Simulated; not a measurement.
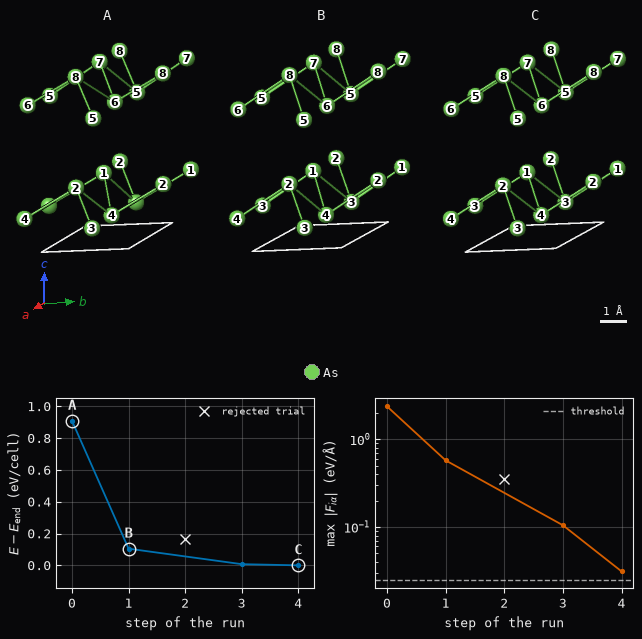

Frames of a relaxation of a free-standing layer of As (a generated structure, set up in P1) (coarse preliminary run), marked on the history of the run. The picture is a ball-and-stick view of the cell of the calculation, outlined in the plane, without the vacuum, seen slightly off an axis.

The calculation used an electronic-structure code, DFT PBE+D3(BJ), scalar-relativistic, plane waves, PAW. Settings: plane-wave cutoff 420 eV; k-point mesh 4 × 4 × 1; occupations gaussian; smearing width 0.1 eV; no spin polarisation; cell and atoms relaxed; force threshold 0.025 eV/Å; at most 60 steps.

### What happens along the run?

The run was cut off at its time limit before the relaxation converged, so the last structure is only a point on the way. The atom that moves furthest relative to the cell and the layer's centre is As6 (0.19 Å at 53° to the normal (−c side)). In the plane the drawn cell goes a 7.085 → 7.164 Å (+1.1 %), b 3.506 → 3.636 Å (+3.7 %). Some distances before and after: As2–As4 2.285 → 2.501 Å, As6–As7 2.275 → 2.487 Å, As6–As8 2.350 → 2.502 Å, As1–As3 2.375 → 2.502 Å. Bond angles that change, for instance: As5–As8–As6 100.6° → 92.0°, As3–As1–As4 99.0° → 92.0°, As7–As5–As7 88.6° → 93.2°. After 3 accepted moves (4 points after the start) the energy has fallen by 0.909 eV per cell of the calculation. Largest force component: 2.4 eV/Å at the start, 0.031 eV/Å at the end. The line search rejected the trial step at point 2 of the run. Cost: 6.3 min on 1 thread of Arm Neoverse V1, with other jobs on the host, peak memory 0.92 GiB. From step 0 to 1: As6 moves most (0.19 Å), energy −0.804 eV per cell of the calculation. From step 1 to 4: As5 moves most (0.07 Å), energy −0.105 eV per cell of the calculation.
